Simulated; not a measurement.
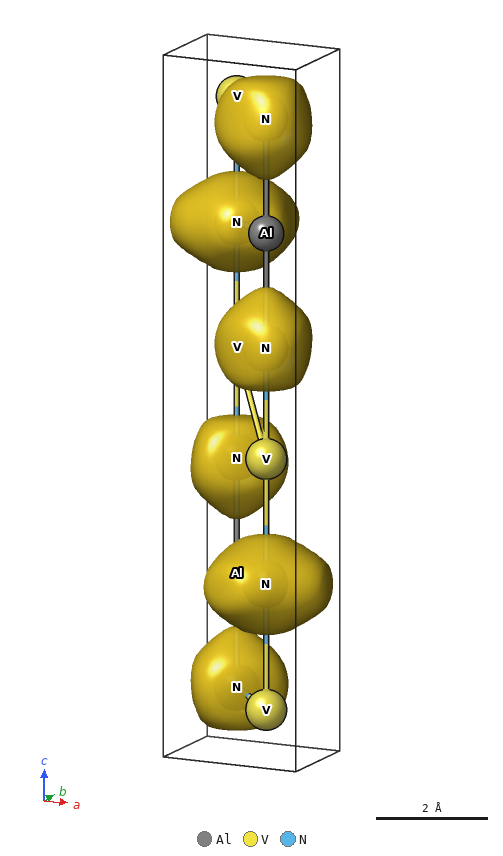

AlV₂N₃. Isosurface of the ELF at 0.65 (yellow), seen slightly off an axis. Only the valence region is drawn (cores and ρ < 0.01 e/Å³ removed). Sticks mark near contacts.

Space group P6₃/mmc; a structure generated by program, which may or may not match a known phase; computed without spin polarisation.

These are results of DFT PBE, scalar-relativistic, plane waves, PAW, not measurements.

Core electrons are frozen (PAW), and the valence fields are smoothed inside the atomic spheres.

Question: What do the ELF domains correspond to?

Answer: The surface consists of six regions on N in which the atom's valence shell and bonds are merged, counted in one cell of 12 atoms. Any copies at cell faces, edges or corners count once.

Values along some short contacts:
Al–N (1.92 Å): the ELF peaks at about 0.90 between the atoms. V–N (1.93 Å): the ELF peaks at about 0.85 in the valence shell of N, 0.6 Å from its nucleus, and is about 0.30 at the midpoint; no localised pair shows between them.

The PBE cell relaxation behind this (12 atoms in its input) needed 80 s (wall time) on one thread of Intel Xeon 6975P-C (Granite Rapids), with a peak memory of 0.64 GiB. The host was shared with other jobs. The program was a development build.
